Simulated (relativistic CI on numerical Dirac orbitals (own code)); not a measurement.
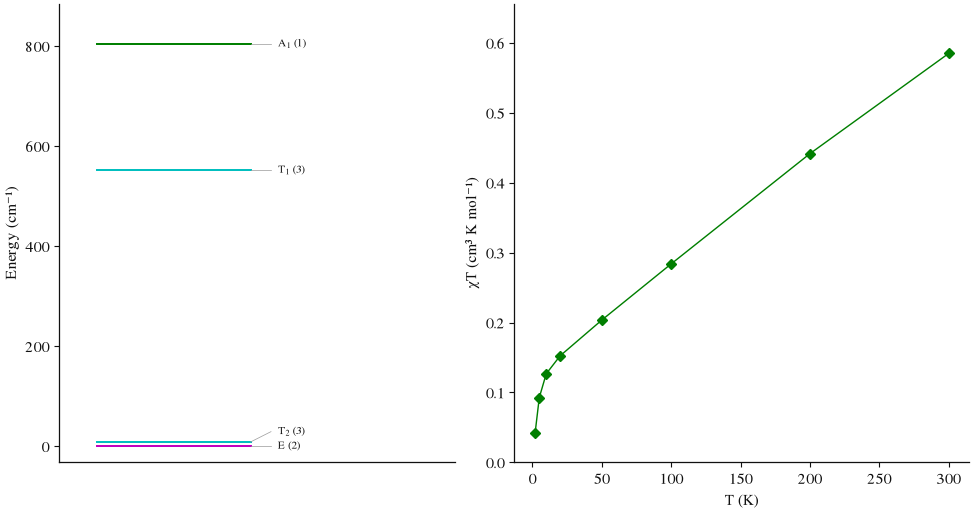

Mn⁵⁺ (3d²) in a field of Oh symmetry with 10Dq = 57,600 cm⁻¹. Labels give the double-group representation and, in brackets, the degeneracy; the lowest 4 of 20 levels are drawn. Computed by Dirac CI, KLI exchange-only orbitals, Breit term, model QED, valence Slater integrals scaled by 0.7 (in-house radial CI code). One open-shell configuration in a parametric field without covalency; powder susceptibility by Van Vleck's formula.

Question: Describe the ground state and the magnetism.

Answer: The free ion's lowest level is ³F₂. The ground level is E, a doublet, with total spin S = 1.00 (from expectation values). The next level lies at 8.6 cm⁻¹ (T₂). The field lowers the ground state by 43,000 cm⁻¹ against the free ion. χT is 0.0422 cm³ K mol⁻¹ at 2 K, 0.203 at 50 K and 0.585 at 300 K, an effective moment of 2.16 μB at room temperature.
